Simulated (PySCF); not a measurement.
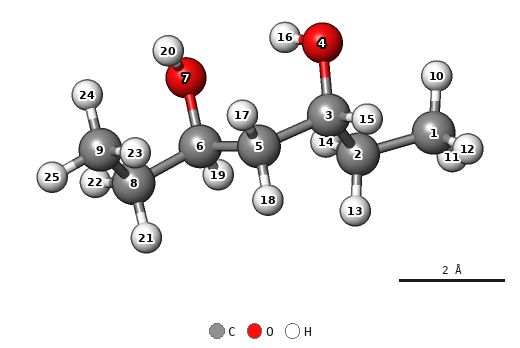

Fig. 1: The input geometry (ball-and-stick view, seen at a tilt; atoms are numbered from 1 in the order of the input).

NMR shielding calculation, with input and output: C₇H₁₆O₂

System: C₇H₁₆O₂.
Method: GIAO LDA/pcSseg-1 NMR shielding, non-relativistic, IEF-PCM chloroform (PySCF 2.14.0).

The geometry comes from this level: GFN2-xTB. Figures and captions count atoms from 1; the log counts them from 0 in places.

Input
```
{"job": {"xc": "LDA", "basis": "pcSseg-1", "solvent": "chloroform", "kind": "nmr", "pop": false}, "charge": 0, "multiplicity": 1}
C     -3.550234     0.399681     0.360972
C     -2.088854     0.618237    -0.012042
C     -1.164913    -0.258626     0.846262
O     -1.350560    -1.625718     0.566230
C      0.319269     0.140386     0.720500
C      0.863687     0.063142    -0.712652
O      0.731833    -1.239957    -1.251059
C      2.311759     0.573299    -0.813468
C      3.321161    -0.204301     0.026035
H     -3.789201    -0.659237     0.301770
H     -4.204985     0.945855    -0.313900
H     -3.739821     0.737549     1.377366
H     -1.819212     1.667306     0.124386
H     -1.948752     0.359546    -1.063639
H     -1.455946    -0.145314     1.898595
H     -1.006901    -1.778998    -0.327523
H      0.891225    -0.537067     1.358978
H      0.448885     1.156697     1.093687
H      0.248932     0.690089    -1.367389
H      1.283717    -1.834141    -0.728079
H      2.324429     1.623373    -0.517373
H      2.607189     0.516831    -1.863499
H      3.107463    -0.113395     1.087936
H      3.329229    -1.259543    -0.242088
H      4.319666     0.188449    -0.150423
```

The first line tells a small driver script what to run in PySCF; the rest is the geometry in Å.

Launched with:
```bash
OMP_NUM_THREADS=1 python <driver script> task.json out
```

The program's output
```
coarse grid: 19696 points
cycle   1  E = -422.7385348831  dE =  6.985e-01  |g| = 1.121e+00  |ddm| = 4.250e+00
cycle   2  E = -422.2412096038  dE =  4.973e-01  |g| = 1.933e+00  |ddm| = 2.753e+00
cycle   3  E = -422.9919518702  dE = -7.507e-01  |g| = 2.069e-01  |ddm| = 2.035e+00
cycle   4  E = -422.9994543695  dE = -7.502e-03  |g| = 7.703e-02  |ddm| = 2.220e-01
cycle   5  E = -423.0007807886  dE = -1.326e-03  |g| = 1.374e-02  |ddm| = 7.504e-02
cycle   6  E = -423.0008192852  dE = -3.850e-05  |g| = 3.408e-03  |ddm| = 1.590e-02
cycle   7  E = -423.0008213639  dE = -2.079e-06  |g| = 1.447e-03  |ddm| = 3.304e-03
final grid: 186824 points
cycle   8  E = -423.1190833763  dE = -1.358e-04  |g| = 8.224e-03  |ddm| = 5.974e-02
cycle   9  E = -423.1190598151  dE =  2.356e-05  |g| = 1.300e-02  |ddm| = 1.707e-02
cycle  10  E = -423.1190998367  dE = -4.002e-05  |g| = 1.439e-03  |ddm| = 1.104e-02
cycle  11  E = -423.1191001520  dE = -3.153e-07  |g| = 5.735e-04  |ddm| = 1.548e-03
cycle  12  E = -423.1191002097  dE = -5.764e-08  |g| = 6.716e-05  |ddm| = 4.963e-04
cycle  13  E = -423.1191002104  dE = -7.777e-10  |g| = 2.865e-05  |ddm| = 7.644e-05
```

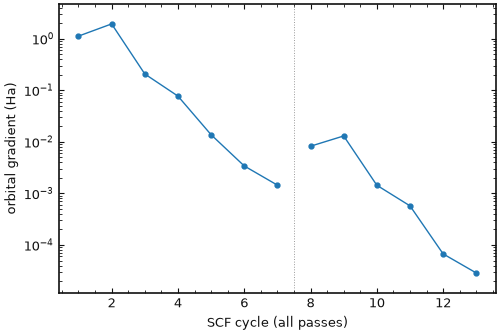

Fig. 2: Convergence of the self-consistent field: orbital gradient against the SCF cycle. The dotted line marks the change from a coarse to the final integration grid. The first 7 cycles use a coarse grid, the final grid takes over at cycle 8, and the field converges after 13 cycles in all.

```
converged SCF energy = -423.1191002104

GIAO shielding tensors (ppm)
atom      isotropic    diamagn.    paramagn.     s11        s22        s33       span
  0 C      170.897     245.049     -74.152    155.433    169.844    187.415     31.982
  1 C      148.136     251.323    -103.187    134.022    143.173    167.213     33.191
  2 C       99.882     247.101    -147.219     79.903     96.116    123.627     43.724
  3 O      275.645     395.243    -119.598    248.744    259.962    318.227     69.483
  4 C      135.312     252.774    -117.462    118.676    143.188    144.072     25.396
  5 C      105.944     246.948    -141.004     73.474     99.884    144.473     70.999
  6 O      275.839     393.650    -117.812    237.283    281.434    308.800     71.517
  7 C      148.048     248.903    -100.854    131.418    143.298    169.429     38.012
  8 C      180.070     248.929     -68.859    172.756    180.301    187.154     14.398
  9 H       29.639      28.424       1.215     24.632     29.595     34.691     10.059
 10 H       30.072      26.530       3.542     25.105     27.566     37.544     12.440
 11 H       30.422      27.868       2.554     26.000     28.053     37.214     11.215
 12 H       29.675      32.839      -3.164     23.897     30.655     34.472     10.575
 13 H       29.593      33.302      -3.709     24.357     30.841     33.582      9.225
 14 H       27.318      33.119      -5.802     24.613     26.517     30.823      6.210
 15 H       28.529      35.090      -6.561     18.265     26.713     40.609     22.344
 16 H       29.154      34.358      -5.205     24.263     30.459     32.740      8.477
 17 H       29.847      34.384      -4.537     25.011     30.345     34.183      9.172
 18 H       26.528      33.552      -7.024     23.240     27.128     29.215      5.976
 19 H       29.866      35.128      -5.262     22.126     28.268     39.204     17.078
 20 H       29.725      31.264      -1.539     25.137     28.671     35.368     10.232
 21 H       29.367      30.151      -0.784     23.982     28.703     35.416     11.434
 22 H       30.340      30.552      -0.212     24.894     30.137     35.988     11.094
 23 H       30.427      30.025       0.403     25.523     29.751     36.008     10.485
 24 H       30.243      26.348       3.895     25.293     27.305     38.130     12.838
```

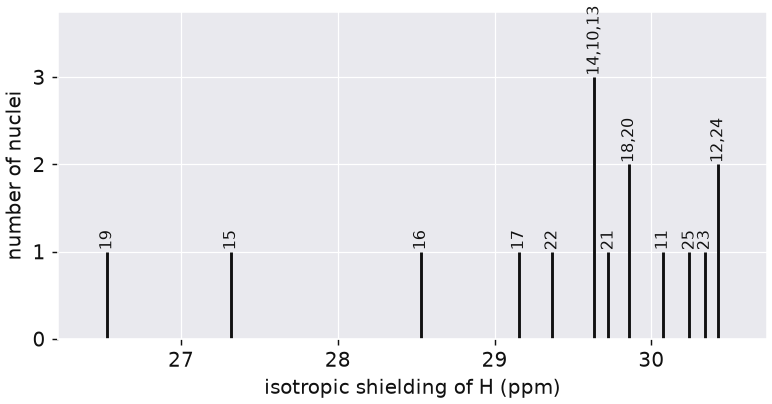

Fig. 3: Isotropic shieldings of the hydrogen nuclei in this fixed geometry, labelled by atom number; shielding grows to the right, so chemical shift grows to the left. The least shielded is H19 (26.5 ppm), the most shielded H24 (30.4 ppm).

Summary

| quantity | value |
| --- | --- |
| outcome | converged |
| total energy | −423.119100 hartree |
| HOMO | −5.96 eV |
| LUMO | 0.21 eV |
| dipole moment | 3.04 D |
| isotropic shielding, C | 99.9 to 180.1 ppm |
| isotropic shielding, O | 275.6 to 275.8 ppm |
| isotropic shielding, H | 26.5 to 30.4 ppm |
| hardware | 1 CPU thread, shared host |
| wall time | 40 s |
| peak memory | 1.1 GiB |

Hardware: one thread of Arm Neoverse N1. The machine was shared with other jobs.
